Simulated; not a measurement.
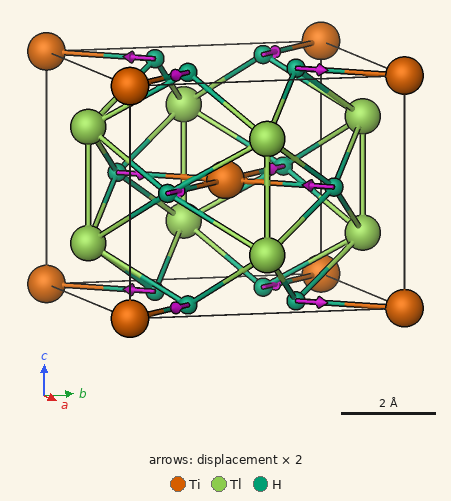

A relaxation of crystalline TiTl$_{2}$H$_{4}$ (built on the YTi2Ga4 type) (coarse preliminary run). The starting structure is drawn; purple arrows show the displacements (the part carried along by the change of the cell is left out), 2 times their true length.

Style: ball-and-stick. Shown: the conventional cell (2 times the calculation's cell), slightly off an axis. Lengths and directions refer to the drawn axes.

Case: YTi2Ga4 type (I4/mmm, No. 139).

Theory: DFT PBE, scalar-relativistic, plane waves, PAW. (plane-wave cutoff 420 eV; k-point mesh 4 × 4 × 4; occupations gaussian; smearing width 0.1 eV; no spin polarisation; cell and atoms relaxed; force threshold 0.04 eV/Å; at most 70 steps)

### Which element moves most?

Hydrogen: up to 0.40 Å, against 0.00 Å for thallium.

### What did the optimiser do to the structure, and how much energy did it gain?

The largest moves relative to the cell, 0.40 Å, are those of H atoms. Tl and Ti stay in place. Cell: a = b 6.150 → 5.217 Å (−15.2 %), c 5.025 → 7.352 Å (+46.3 %). Volume +5.3 %. Among the contacts that change: Tl–Tl 2.512 → 3.676 Å, H–Ti 2.635 → 1.834 Å, H–Tl 2.553 → 2.604 Å. Near contacts open, among them: Tl–Tl (2.51 → 3.68 Å). The space group stays I4/mmm (No. 139). The energy falls by 802 meV per atom in 12 accepted moves (15 points after the start). The largest force component goes from 0.34 to 0.0046 eV/Å. The pressure goes from 6.08 to 0.02 GPa. At 3 points the geometry stayed and the basis and grid were re-selected for the new cell (energy shift of 31.4 meV per atom at most each time).

Limits of the set-up: without a dispersion correction the spacing of layers or molecules that only dispersion holds together is unreliable.

Timing: the PBE cell relaxation behind this (7 atoms in its input) took 51 s on one thread of Arm Neoverse V1, with a peak memory of 0.38 GiB. Launch command: `dft run input.yaml --threads 1 --pin off --max-ram 2560MiB --backend cpu --events-out ev --progress --plain --runs-dir out`. The host was shared, and the program was a development build.
